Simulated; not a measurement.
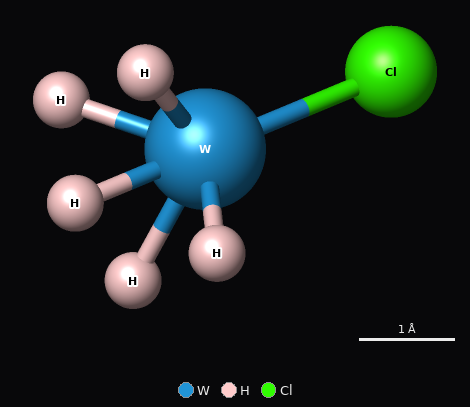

Fig. 1: The starting structure (ball-and-stick view, seen at a tilt). Sticks mark near contacts. Bond lengths as drawn: Cl–W 2.38 Å and H–W 1.66 to 1.68 Å.

## Molecular dynamics, with input and output: WH5Cl (part 1 of 3)

WH5Cl, computed with RHF/def2-SVPD.

It belongs to a series of runs on one base structure; here: dynamics from the start.

Input
```yaml
crystal:
  periodic: [false, false, false]
  atoms:
    - { symbol: W, position_ang: [0.0, 0.476416, 0.0] }
    - { symbol: H, position_ang: [0.0, -0.369034, 1.450278] }
    - { symbol: H, position_ang: [1.450278, -0.369034, 0.0] }
    - { symbol: Cl, position_ang: [0.0, 2.858008, 0.0] }
    - { symbol: H, position_ang: [-1.450278, -0.369034, 0.0] }
    - { symbol: H, position_ang: [0.0, -1.188287, 0.0] }
    - { symbol: H, position_ang: [0.0, -0.369034, -1.450278] }
basis:
  gaussian: { orbitals: def2-SVPD }
hamiltonian:
  xc: hf
md:
  timestep: 0.5
  n_steps: 300
  ensemble: nve
  temperature: 500.0
  initial_velocities: maxwell_boltzmann
  seed: 566721
```

Run on 1 thread of Intel Xeon @ 2.50GHz (Skylake/Cascade Lake), 32 GiB of memory available, shared host.

Launched with:
```bash
dft run input.yaml --threads 1 --pin off --max-ram 2048MiB --backend cpu --events-out ev --progress --plain --runs-dir out
```

Output
```
Engine: dft, x86_64-unknown-linux-gnu
Functional definition: HF
  exchange = exact_x
  correlation = 0
1038 factors; integrals over basis functions are off by at most 4.0e-4 eV
mean field evaluation 1: about -14380.1671 eV, gradient 2.9e1 eV
mean field evaluation 2: about -14380.2016 eV, gradient 2.9e1 eV
mean field evaluation 4: about -14382.4138 eV, gradient 2.4e0 eV
mean field evaluation 8: about -14382.4426 eV, gradient 2.2e-1 eV
mean field -14382.44310000 eV, -528.5450351550 hartree, gradient 6.2e-5 eV, S^2 0.000000; 0 other end points of the search recorded, 0 dependent functions left out
the calculation of the forces begins
reference -14382.44310000 eV, -528.5450351550 hartree; 18, 18 occupied and 84, 84 virtual orbitals, 1038 factors
md step     0: t =     0.00 fs  T =   500.0 K  F+E_penalty+E_count = -14382.44310000 eV  E_kin = 0.323150 eV  conserved = -14382.11995001 eV  (43 SCF iters)
these checks for a lower state are left out or cut short: starts, cluster_reference, orbital_swaps, neighbouring_geometries, increment
1038 factors; integrals over basis functions are off by at most 4.1e-4 eV
mean field evaluation 16: about -14382.3897 eV, gradient 2.4e-2 eV
mean field -14382.44101998 eV, -528.5449587157 hartree, gradient 3.8e-5 eV, S^2 0.000000; 0 other end points of the search recorded, 0 dependent functions left out
the calculation of the forces begins
reference -14382.44101998 eV, -528.5449587157 hartree; 18, 18 occupied and 84, 84 virtual orbitals, 1038 factors
md step     1: t =     0.50 fs  T =   496.8 K  F+E_penalty+E_count = -14382.44101998 eV  E_kin = 0.321087 eV  conserved = -14382.11993298 eV  (43 SCF iters)
[... from here on the SCF iterations and repeated set-up lines of each step are left out, up to the last step ...]
md step     2: t =     1.00 fs  T =   487.4 K  F+E_penalty+E_count = -14382.43490478 eV  E_kin = 0.315013 eV  conserved = -14382.11989173 eV  (43 SCF iters)
md step     3: t =     1.50 fs  T =   472.8 K  F+E_penalty+E_count = -14382.42539403 eV  E_kin = 0.305560 eV  conserved = -14382.11983399 eV  (43 SCF iters)
md step     4: t =     2.00 fs  T =   454.3 K  F+E_penalty+E_count = -14382.41339419 eV  E_kin = 0.293625 eV  conserved = -14382.11976871 eV  (43 SCF iters)
md step     5: t =     2.50 fs  T =   433.6 K  F+E_penalty+E_count = -14382.39993826 eV  E_kin = 0.280234 eV  conserved = -14382.11970470 eV  (42 SCF iters)
md step     6: t =     3.00 fs  T =   412.2 K  F+E_penalty+E_count = -14382.38604595 eV  E_kin = 0.266396 eV  conserved = -14382.11964948 eV  (43 SCF iters)
md step     7: t =     3.50 fs  T =   391.5 K  F+E_penalty+E_count = -14382.37260323 eV  E_kin = 0.252995 eV  conserved = -14382.11960851 eV  (43 SCF iters)
md step     8: t =     4.00 fs  T =   372.4 K  F+E_penalty+E_count = -14382.36027380 eV  E_kin = 0.240689 eV  conserved = -14382.11958479 eV  (42 SCF iters)
md step     9: t =     4.50 fs  T =   355.7 K  F+E_penalty+E_count = -14382.34944915 eV  E_kin = 0.229870 eV  conserved = -14382.11957888 eV  (45 SCF iters)
md step    10: t =     5.00 fs  T =   341.4 K  F+E_penalty+E_count = -14382.34023797 eV  E_kin = 0.220649 eV  conserved = -14382.11958913 eV  (46 SCF iters)
md step    11: t =     5.50 fs  T =   329.4 K  F+E_penalty+E_count = -14382.33249076 eV  E_kin = 0.212879 eV  conserved = -14382.11961224 eV  (44 SCF iters)
md step    12: t =     6.00 fs  T =   319.1 K  F+E_penalty+E_count = -14382.32585283 eV  E_kin = 0.206209 eV  conserved = -14382.11964356 eV  (44 SCF iters)
md step    13: t =     6.50 fs  T =   309.7 K  F+E_penalty+E_count = -14382.31983829 eV  E_kin = 0.200161 eV  conserved = -14382.11967773 eV  (46 SCF iters)
md step    14: t =     7.00 fs  T =   300.5 K  F+E_penalty+E_count = -14382.31391692 eV  E_kin = 0.194208 eV  conserved = -14382.11970898 eV  (46 SCF iters)
md step    15: t =     7.50 fs  T =   290.7 K  F+E_penalty+E_count = -14382.30760718 eV  E_kin = 0.187876 eV  conserved = -14382.11973162 eV  (43 SCF iters)
md step    16: t =     8.00 fs  T =   279.8 K  F+E_penalty+E_count = -14382.30056742 eV  E_kin = 0.180827 eV  conserved = -14382.11974069 eV  (44 SCF iters)
md step    17: t =     8.50 fs  T =   267.6 K  F+E_penalty+E_count = -14382.29267591 eV  E_kin = 0.172944 eV  conserved = -14382.11973228 eV  (42 SCF iters)
md step    18: t =     9.00 fs  T =   254.3 K  F+E_penalty+E_count = -14382.28408864 eV  E_kin = 0.164384 eV  conserved = -14382.11970485 eV  (43 SCF iters)
md step    19: t =     9.50 fs  T =   240.8 K  F+E_penalty+E_count = -14382.27526031 eV  E_kin = 0.155600 eV  conserved = -14382.11966017 eV  (50 SCF iters)
md step    20: t =    10.00 fs  T =   227.9 K  F+E_penalty+E_count = -14382.26691507 eV  E_kin = 0.147312 eV  conserved = -14382.11960318 eV  (44 SCF iters)
md step    21: t =    10.50 fs  T =   217.3 K  F+E_penalty+E_count = -14382.25996210 eV  E_kin = 0.140419 eV  conserved = -14382.11954300 eV  (46 SCF iters)
md step    22: t =    11.00 fs  T =   210.2 K  F+E_penalty+E_count = -14382.25535563 eV  E_kin = 0.135865 eV  conserved = -14382.11949041 eV  (46 SCF iters)
md step    23: t =    11.50 fs  T =   208.1 K  F+E_penalty+E_count = -14382.25392279 eV  E_kin = 0.134466 eV  conserved = -14382.11945660 eV  (46 SCF iters)
md step    24: t =    12.00 fs  T =   211.6 K  F+E_penalty+E_count = -14382.25618942 eV  E_kin = 0.136739 eV  conserved = -14382.11945030 eV  (45 SCF iters)
md step    25: t =    12.50 fs  T =   220.9 K  F+E_penalty+E_count = -14382.26224604 eV  E_kin = 0.142771 eV  conserved = -14382.11947533 eV  (44 SCF iters)
md step    26: t =    13.00 fs  T =   235.4 K  F+E_penalty+E_count = -14382.27169013 eV  E_kin = 0.152161 eV  conserved = -14382.11952937 eV  (44 SCF iters)
md step    27: t =    13.50 fs  T =   253.8 K  F+E_penalty+E_count = -14382.28366421 eV  E_kin = 0.164060 eV  conserved = -14382.11960418 eV  (46 SCF iters)
md step    28: t =    14.00 fs  T =   274.3 K  F+E_penalty+E_count = -14382.29698442 eV  E_kin = 0.177297 eV  conserved = -14382.11968746 eV  (47 SCF iters)
md step    29: t =    14.50 fs  T =   294.9 K  F+E_penalty+E_count = -14382.31033121 eV  E_kin = 0.190565 eV  conserved = -14382.11976609 eV  (48 SCF iters)
md step    30: t =    15.00 fs  T =   313.5 K  F+E_penalty+E_count = -14382.32245713 eV  E_kin = 0.202629 eV  conserved = -14382.11982838 eV  (47 SCF iters)
md step    31: t =    15.50 fs  T =   328.8 K  F+E_penalty+E_count = -14382.33236959 eV  E_kin = 0.212503 eV  conserved = -14382.11986655 eV  (45 SCF iters)
md step    32: t =    16.00 fs  T =   339.7 K  F+E_penalty+E_count = -14382.33945393 eV  E_kin = 0.219576 eV  conserved = -14382.11987776 eV  (47 SCF iters)
md step    33: t =    16.50 fs  T =   346.1 K  F+E_penalty+E_count = -14382.34352079 eV  E_kin = 0.223657 eV  conserved = -14382.11986368 eV  (47 SCF iters)
md step    34: t =    17.00 fs  T =   348.1 K  F+E_penalty+E_count = -14382.34478042 eV  E_kin = 0.224951 eV  conserved = -14382.11982989 eV  (48 SCF iters)
md step    35: t =    17.50 fs  T =   346.5 K  F+E_penalty+E_count = -14382.34375736 eV  E_kin = 0.223973 eV  conserved = -14382.11978412 eV  (48 SCF iters)
md step    36: t =    18.00 fs  T =   342.6 K  F+E_penalty+E_count = -14382.34116926 eV  E_kin = 0.221434 eV  conserved = -14382.11973484 eV  (46 SCF iters)
md step    37: t =    18.50 fs  T =   337.5 K  F+E_penalty+E_count = -14382.33779339 eV  E_kin = 0.218104 eV  conserved = -14382.11968981 eV  (48 SCF iters)
md step    38: t =    19.00 fs  T =   332.2 K  F+E_penalty+E_count = -14382.33434277 eV  E_kin = 0.214688 eV  conserved = -14382.11965514 eV  (46 SCF iters)
md step    39: t =    19.50 fs  T =   327.6 K  F+E_penalty+E_count = -14382.33136775 eV  E_kin = 0.211733 eV  conserved = -14382.11963475 eV  (45 SCF iters)
md step    40: t =    20.00 fs  T =   324.2 K  F+E_penalty+E_count = -14382.32919269 eV  E_kin = 0.209563 eV  conserved = -14382.11963016 eV  (45 SCF iters)
md step    41: t =    20.50 fs  T =   322.2 K  F+E_penalty+E_count = -14382.32788999 eV  E_kin = 0.208249 eV  conserved = -14382.11964075 eV  (48 SCF iters)
md step    42: t =    21.00 fs  T =   321.3 K  F+E_penalty+E_count = -14382.32728897 eV  E_kin = 0.207625 eV  conserved = -14382.11966419 eV  (47 SCF iters)
md step    43: t =    21.50 fs  T =   320.8 K  F+E_penalty+E_count = -14382.32701325 eV  E_kin = 0.207316 eV  conserved = -14382.11969681 eV  (45 SCF iters)
md step    44: t =    22.00 fs  T =   320.0 K  F+E_penalty+E_count = -14382.32654014 eV  E_kin = 0.206806 eV  conserved = -14382.11973402 eV  (45 SCF iters)
md step    45: t =    22.50 fs  T =   318.0 K  F+E_penalty+E_count = -14382.32527574 eV  E_kin = 0.205505 eV  conserved = -14382.11977060 eV  (47 SCF iters)
md step    46: t =    23.00 fs  T =   313.8 K  F+E_penalty+E_count = -14382.32264124 eV  E_kin = 0.202840 eV  conserved = -14382.11980083 eV  (47 SCF iters)
md step    47: t =    23.50 fs  T =   306.9 K  F+E_penalty+E_count = -14382.31816643 eV  E_kin = 0.198348 eV  conserved = -14382.11981873 eV  (47 SCF iters)
md step    48: t =    24.00 fs  T =   296.7 K  F+E_penalty+E_count = -14382.31158483 eV  E_kin = 0.191766 eV  conserved = -14382.11981892 eV  (48 SCF iters)
md step    49: t =    24.50 fs  T =   283.3 K  F+E_penalty+E_count = -14382.30291988 eV  E_kin = 0.183123 eV  conserved = -14382.11979718 eV  (45 SCF iters)
md step    50: t =    25.00 fs  T =   267.4 K  F+E_penalty+E_count = -14382.29254784 eV  E_kin = 0.172796 eV  conserved = -14382.11975214 eV  (45 SCF iters)
md step    51: t =    25.50 fs  T =   249.9 K  F+E_penalty+E_count = -14382.28121575 eV  E_kin = 0.161530 eV  conserved = -14382.11968620 eV  (48 SCF iters)
md step    52: t =    26.00 fs  T =   232.7 K  F+E_penalty+E_count = -14382.26999579 eV  E_kin = 0.150389 eV  conserved = -14382.11960701 eV  (47 SCF iters)
md step    53: t =    26.50 fs  T =   217.6 K  F+E_penalty+E_count = -14382.26016207 eV  E_kin = 0.140635 eV  conserved = -14382.11952672 eV  (49 SCF iters)
md step    54: t =    27.00 fs  T =   206.6 K  F+E_penalty+E_count = -14382.25299761 eV  E_kin = 0.133537 eV  conserved = -14382.11946033 eV  (45 SCF iters)
md step    55: t =    27.50 fs  T =   201.4 K  F+E_penalty+E_count = -14382.24956130 eV  E_kin = 0.130139 eV  conserved = -14382.11942197 eV  (43 SCF iters)
md step    56: t =    28.00 fs  T =   202.8 K  F+E_penalty+E_count = -14382.25046840 eV  E_kin = 0.131047 eV  conserved = -14382.11942114 eV  (44 SCF iters)
md step    57: t =    28.50 fs  T =   210.9 K  F+E_penalty+E_count = -14382.25574509 eV  E_kin = 0.136286 eV  conserved = -14382.11945956 eV  (45 SCF iters)
md step    58: t =    29.00 fs  T =   224.8 K  F+E_penalty+E_count = -14382.26480397 eV  E_kin = 0.145274 eV  conserved = -14382.11952999 eV  (44 SCF iters)
md step    59: t =    29.50 fs  T =   242.8 K  F+E_penalty+E_count = -14382.27655495 eV  E_kin = 0.156937 eV  conserved = -14382.11961827 eV  (45 SCF iters)
md step    60: t =    30.00 fs  T =   262.9 K  F+E_penalty+E_count = -14382.28962357 eV  E_kin = 0.169917 eV  conserved = -14382.11970706 eV  (46 SCF iters)
md step    61: t =    30.50 fs  T =   282.9 K  F+E_penalty+E_count = -14382.30261931 eV  E_kin = 0.182839 eV  conserved = -14382.11978022 eV  (43 SCF iters)
md step    62: t =    31.00 fs  T =   301.0 K  F+E_penalty+E_count = -14382.31438690 eV  E_kin = 0.194560 eV  conserved = -14382.11982652 eV  (48 SCF iters)
md step    63: t =    31.50 fs  T =   316.2 K  F+E_penalty+E_count = -14382.32418532 eV  E_kin = 0.204344 eV  conserved = -14382.11984101 eV  (44 SCF iters)
md step    64: t =    32.00 fs  T =   327.9 K  F+E_penalty+E_count = -14382.33176787 eV  E_kin = 0.211943 eV  conserved = -14382.11982536 eV  (46 SCF iters)
md step    65: t =    32.50 fs  T =   336.6 K  F+E_penalty+E_count = -14382.33736203 eV  E_kin = 0.217576 eV  conserved = -14382.11978615 eV  (45 SCF iters)
md step    66: t =    33.00 fs  T =   343.2 K  F+E_penalty+E_count = -14382.34157121 eV  E_kin = 0.221838 eV  conserved = -14382.11973282 eV  (45 SCF iters)
md step    67: t =    33.50 fs  T =   349.0 K  F+E_penalty+E_count = -14382.34522958 eV  E_kin = 0.225554 eV  conserved = -14382.11967539 eV  (45 SCF iters)
md step    68: t =    34.00 fs  T =   355.3 K  F+E_penalty+E_count = -14382.34924365 eV  E_kin = 0.229620 eV  conserved = -14382.11962317 eV  (42 SCF iters)
md step    69: t =    34.50 fs  T =   363.4 K  F+E_penalty+E_count = -14382.35444645 eV  E_kin = 0.234863 eV  conserved = -14382.11958304 eV  (42 SCF iters)
md step    70: t =    35.00 fs  T =   374.3 K  F+E_penalty+E_count = -14382.36148513 eV  E_kin = 0.241926 eV  conserved = -14382.11955933 eV  (45 SCF iters)
md step    71: t =    35.50 fs  T =   388.7 K  F+E_penalty+E_count = -14382.37074991 eV  E_kin = 0.251196 eV  conserved = -14382.11955363 eV  (45 SCF iters)
md step    72: t =    36.00 fs  T =   406.6 K  F+E_penalty+E_count = -14382.38234664 eV  E_kin = 0.262781 eV  conserved = -14382.11956514 eV  (43 SCF iters)
md step    73: t =    36.50 fs  T =   427.8 K  F+E_penalty+E_count = -14382.39610806 eV  E_kin = 0.276517 eV  conserved = -14382.11959122 eV  (42 SCF iters)
md step    74: t =    37.00 fs  T =   451.8 K  F+E_penalty+E_count = -14382.41163595 eV  E_kin = 0.292008 eV  conserved = -14382.11962789 eV  (40 SCF iters)
md step    75: t =    37.50 fs  T =   477.6 K  F+E_penalty+E_count = -14382.42836565 eV  E_kin = 0.308695 eV  conserved = -14382.11967017 eV  (41 SCF iters)
md step    76: t =    38.00 fs  T =   504.3 K  F+E_penalty+E_count = -14382.44564618 eV  E_kin = 0.325933 eV  conserved = -14382.11971276 eV  (42 SCF iters)
md step    77: t =    38.50 fs  T =   530.8 K  F+E_penalty+E_count = -14382.46282932 eV  E_kin = 0.343079 eV  conserved = -14382.11975010 eV  (41 SCF iters)
md step    78: t =    39.00 fs  T =   556.4 K  F+E_penalty+E_count = -14382.47936245 eV  E_kin = 0.359586 eV  conserved = -14382.11977617 eV  (42 SCF iters)
md step    79: t =    39.50 fs  T =   580.4 K  F+E_penalty+E_count = -14382.49488072 eV  E_kin = 0.375095 eV  conserved = -14382.11978616 eV  (44 SCF iters)
md step    80: t =    40.00 fs  T =   602.7 K  F+E_penalty+E_count = -14382.50928557 eV  E_kin = 0.389509 eV  conserved = -14382.11977662 eV  (43 SCF iters)
md step    81: t =    40.50 fs  T =   623.6 K  F+E_penalty+E_count = -14382.52279903 eV  E_kin = 0.403052 eV  conserved = -14382.11974670 eV  (42 SCF iters)
md step    82: t =    41.00 fs  T =   644.1 K  F+E_penalty+E_count = -14382.53597579 eV  E_kin = 0.416277 eV  conserved = -14382.11969889 eV  (42 SCF iters)
md step    83: t =    41.50 fs  T =   665.4 K  F+E_penalty+E_count = -14382.54965968 eV  E_kin = 0.430020 eV  conserved = -14382.11963989 eV  (42 SCF iters)
md step    84: t =    42.00 fs  T =   689.0 K  F+E_penalty+E_count = -14382.56487592 eV  E_kin = 0.445296 eV  conserved = -14382.11958012 eV  (42 SCF iters)
md step    85: t =    42.50 fs  T =   716.6 K  F+E_penalty+E_count = -14382.58266714 eV  E_kin = 0.463135 eV  conserved = -14382.11953209 eV  (45 SCF iters)
md step    86: t =    43.00 fs  T =   749.5 K  F+E_penalty+E_count = -14382.60389788 eV  E_kin = 0.484390 eV  conserved = -14382.11950774 eV  (40 SCF iters)
md step    87: t =    43.50 fs  T =   788.4 K  F+E_penalty+E_count = -14382.62906880 eV  E_kin = 0.509553 eV  conserved = -14382.11951550 eV  (40 SCF iters)
md step    88: t =    44.00 fs  T =   833.4 K  F+E_penalty+E_count = -14382.65818618 eV  E_kin = 0.538628 eV  conserved = -14382.11955783 eV  (40 SCF iters)
md step    89: t =    44.50 fs  T =   883.6 K  F+E_penalty+E_count = -14382.69072287 eV  E_kin = 0.571093 eV  conserved = -14382.11963030 eV  (42 SCF iters)
md step    90: t =    45.00 fs  T =   937.6 K  F+E_penalty+E_count = -14382.72568348 eV  E_kin = 0.605961 eV  conserved = -14382.11972296 eV  (40 SCF iters)
md step    91: t =    45.50 fs  T =   993.2 K  F+E_penalty+E_count = -14382.76175661 eV  E_kin = 0.641934 eV  conserved = -14382.11982257 eV  (40 SCF iters)
md step    92: t =    46.00 fs  T =  1048.4 K  F+E_penalty+E_count = -14382.79751586 eV  E_kin = 0.677600 eV  conserved = -14382.11991632 eV  (40 SCF iters)
md step    93: t =    46.50 fs  T =  1101.1 K  F+E_penalty+E_count = -14382.83161996 eV  E_kin = 0.711626 eV  conserved = -14382.11999379 eV  (40 SCF iters)
md step    94: t =    47.00 fs  T =  1149.5 K  F+E_penalty+E_count = -14382.86297332 eV  E_kin = 0.742924 eV  conserved = -14382.12004888 eV  (40 SCF iters)
md step    95: t =    47.50 fs  T =  1192.5 K  F+E_penalty+E_count = -14382.89082177 eV  E_kin = 0.770742 eV  conserved = -14382.12007989 eV  (40 SCF iters)
md step    96: t =    48.00 fs  T =  1229.6 K  F+E_penalty+E_count = -14382.91477997 eV  E_kin = 0.794691 eV  conserved = -14382.12008859 eV  (39 SCF iters)
md step    97: t =    48.50 fs  T =  1260.6 K  F+E_penalty+E_count = -14382.93480160 eV  E_kin = 0.814722 eV  conserved = -14382.12007915 eV  (41 SCF iters)
md step    98: t =    49.00 fs  T =  1285.9 K  F+E_penalty+E_count = -14382.95111002 eV  E_kin = 0.831053 eV  conserved = -14382.12005728 eV  (42 SCF iters)
md step    99: t =    49.50 fs  T =  1306.0 K  F+E_penalty+E_count = -14382.96410708 eV  E_kin = 0.844078 eV  conserved = -14382.12002896 eV  (40 SCF iters)
md step   100: t =    50.00 fs  T =  1321.8 K  F+E_penalty+E_count = -14382.97427700 eV  E_kin = 0.854277 eV  conserved = -14382.11999995 eV  (40 SCF iters)
md step   101: t =    50.50 fs  T =  1333.9 K  F+E_penalty+E_count = -14382.98209628 eV  E_kin = 0.862121 eV  conserved = -14382.11997515 eV  (39 SCF iters)
md step   102: t =    51.00 fs  T =  1343.0 K  F+E_penalty+E_count = -14382.98795892 eV  E_kin = 0.868001 eV  conserved = -14382.11995825 eV  (38 SCF iters)
md step   103: t =    51.50 fs  T =  1349.5 K  F+E_penalty+E_count = -14382.99212274 eV  E_kin = 0.872171 eV  conserved = -14382.11995154 eV  (40 SCF iters)
md step   104: t =    52.00 fs  T =  1353.4 K  F+E_penalty+E_count = -14382.99467898 eV  E_kin = 0.874723 eV  conserved = -14382.11995576 eV  (41 SCF iters)
md step   105: t =    52.50 fs  T =  1354.8 K  F+E_penalty+E_count = -14382.99554564 eV  E_kin = 0.875575 eV  conserved = -14382.11997043 eV  (40 SCF iters)
md step   106: t =    53.00 fs  T =  1353.1 K  F+E_penalty+E_count = -14382.99448156 eV  E_kin = 0.874488 eV  conserved = -14382.11999378 eV  (40 SCF iters)
md step   107: t =    53.50 fs  T =  1347.8 K  F+E_penalty+E_count = -14382.99111938 eV  E_kin = 0.871097 eV  conserved = -14382.12002285 eV  (41 SCF iters)
md step   108: t =    54.00 fs  T =  1338.3 K  F+E_penalty+E_count = -14382.98501531 eV  E_kin = 0.864962 eV  conserved = -14382.12005359 eV  (42 SCF iters)
md step   109: t =    54.50 fs  T =  1323.9 K  F+E_penalty+E_count = -14382.97571427 eV  E_kin = 0.855633 eV  conserved = -14382.12008100 eV  (40 SCF iters)
md step   110: t =    55.00 fs  T =  1303.9 K  F+E_penalty+E_count = -14382.96282776 eV  E_kin = 0.842729 eV  conserved = -14382.12009888 eV  (39 SCF iters)
md step   111: t =    55.50 fs  T =  1278.1 K  F+E_penalty+E_count = -14382.94612223 eV  E_kin = 0.826020 eV  conserved = -14382.12010185 eV  (39 SCF iters)
md step   112: t =    56.00 fs  T =  1246.4 K  F+E_penalty+E_count = -14382.92560355 eV  E_kin = 0.805519 eV  conserved = -14382.12008463 eV  (40 SCF iters)
md step   113: t =    56.50 fs  T =  1209.3 K  F+E_penalty+E_count = -14382.90158770 eV  E_kin = 0.781543 eV  conserved = -14382.12004443 eV  (40 SCF iters)
md step   114: t =    57.00 fs  T =  1167.8 K  F+E_penalty+E_count = -14382.87473380 eV  E_kin = 0.754752 eV  conserved = -14382.11998223 eV  (39 SCF iters)
```

Time and hardware: the run behind this (7 atoms in its input) took 16 min on one thread of Intel Xeon Platinum 8259CL (Skylake/Cascade Lake). The machine was shared, so the time is rough. The program was a development build.
